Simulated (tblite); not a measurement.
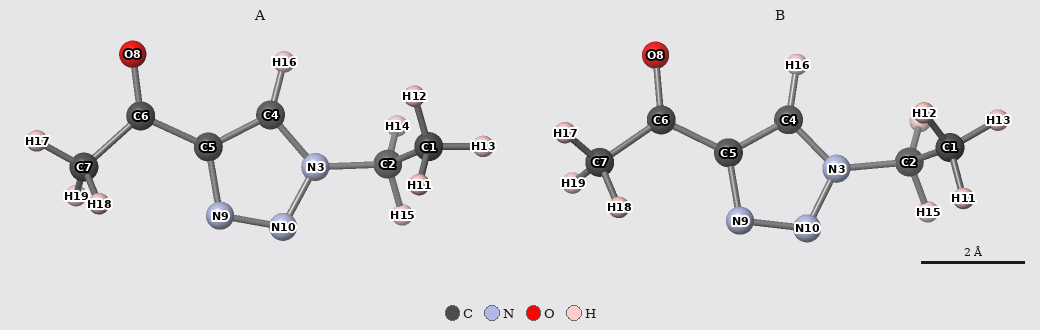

Two geometries of C6H9N3O, drawn at one scale. One is the start of a relaxation, the other its converged end. Style: ball-and-stick. Shown face on.

Theory: tblite 0.8.0, GFN2-xTB geometry optimisation, gas phase. 

**Which of the two is the end point?**

Structure A is the relaxed one. Over 97 geometry steps the energy falls by 54.1 kJ/mol. H11 moves most after the best rigid fit: 0.62 Å. Largest moves by element: H 0.62 Å, O 0.33 Å, N 0.19 Å, C 0.16 Å. Some distances before and after: C6–O8 1.278 → 1.211 Å, N9–N10 1.331 → 1.271 Å, C1–H13 1.121 → 1.086 Å, C4–H16 1.103 → 1.069 Å. Among the angles between lasting bonds that change: H11–C1–H12 114.3° → 108.8°, C5–C6–C7 119.7° → 114.3°, C6–C7–H19 113.7° → 108.8°. Groups turn about C1–C2 by about 30°, C6–C7 by about 25°. Cost: 0.55 s on 1 thread of Arm Neoverse V2, with other jobs on the host.
